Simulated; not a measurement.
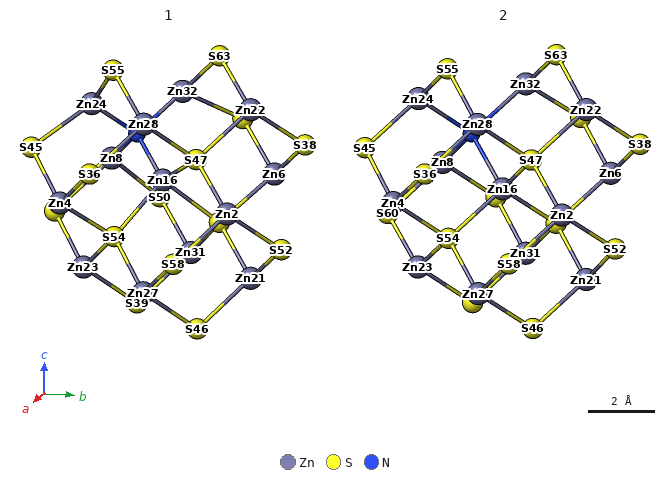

Two geometries of a defect cell of composition Zn₃₂S₃₁N (cell charge +1), drawn at one scale. One is the start of a relaxation, the other its converged end. Style: ball-and-stick. Shown: the atoms within 5.0 Å of the atom that moves most (axes of the cell of the calculation (origin shifted)), slightly off an axis.

Method: DFT, PBEsol, PAW, plane waves. Settings: plane-wave cutoff 420 eV; k-point mesh 1 × 1 × 1; mesh shifted by (0.25, 0.25, 0.25); collinear spin; atoms relaxed in a fixed cell; force threshold 0.03 eV/Å; at most 80 steps.

Which of the two is the end point?

Answer. Structure 1 is the relaxed one. The atom that moves furthest is a Zn atom (0.37 Å along [−1 −1 1]). By element the largest moves are Zn 0.37 Å, S 0.10 Å, N 0.04 Å. The lattice vectors keep their values. Among the contacts that change: N–Zn 2.337 → 1.951 Å, N–Zn 2.328 → 1.963 Å, N–Zn 2.296 → 1.963 Å, S–Zn 2.261 → 2.382 Å. Among the angles between lasting bonds that change: S–Zn–S 110.2° → 101.2°, Zn–S–Zn 109.3° → 117.9°, Zn–S–Zn 110.1° → 118.4°. The energy falls by 1.702 eV per cell of the calculation in 5 geometry steps. The largest force component goes from 1 to 0.018 eV/Å. The run took 11 s on 1 × NVIDIA GB300 Max-Q with 8 threads of Arm Neoverse-V2, peak memory 2.1 GiB.

Limits of the set-up: the cell is charged, on a uniform background, and energies carry no finite-size correction.
